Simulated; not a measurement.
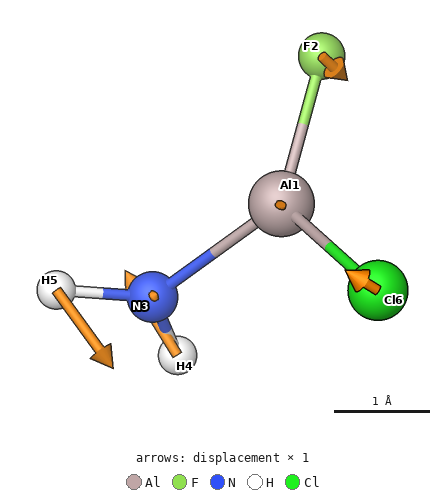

A relaxation of AlNH2ClF. The starting structure is drawn; orange arrows show the displacements, at their true length. The two geometries are superimposed by the best rigid fit.

A ball-and-stick model, seen from a free direction.

The run prepares the start of a later molecular dynamics calculation, from a guessed geometry.

Computed with RHF/6-31G. Settings: no spin polarisation; force threshold 0.02 eV/Å; at most 40 steps.

**Describe the change and its energy.**

After 11 accepted moves (13 points after the start) the energy has fallen by 19.2 kcal/mol. Largest force component: 2.8 eV/Å at the start, 0.0043 eV/Å at the end. The line search rejected the trial steps at points 4, 12 of the run, counted from 0. The atom that moves furthest after the best rigid fit is H4 (1.06 Å). Largest moves by element: H 1.06 Å, F 0.45 Å, Cl 0.45 Å, Al 0.09 Å, N 0.08 Å. Near-neighbour distances that change, for instance: Al1–N3 1.920 → 1.758 Å, N3–H4 1.060 → 0.997 Å, Al1–Cl6 2.230 → 2.173 Å, Al1–F2 1.690 → 1.681 Å. Bond angles that change, for instance: H4–N3–H5 120.0° → 111.4°, Al1–N3–H4 120.0° → 124.2°, F2–Al1–Cl6 120.0° → 117.4°. Among other motions, groups turn about Al1–N3 by about 90°.

Limits of the set-up: the basis has no polarisation functions, which atoms past neon need; Hartree-Fock leaves out electron correlation.

Cost: the run behind this (6 atoms in its input) took 17 s of wall time on one thread of Arm Neoverse V2, with a peak memory of 0.13 GiB. The command was `dft run input.yaml --threads 1 --pin off --max-ram 2048MiB --backend cpu --events-out ev --progress --plain --runs-dir out`. The host was shared, and the program was a development build.
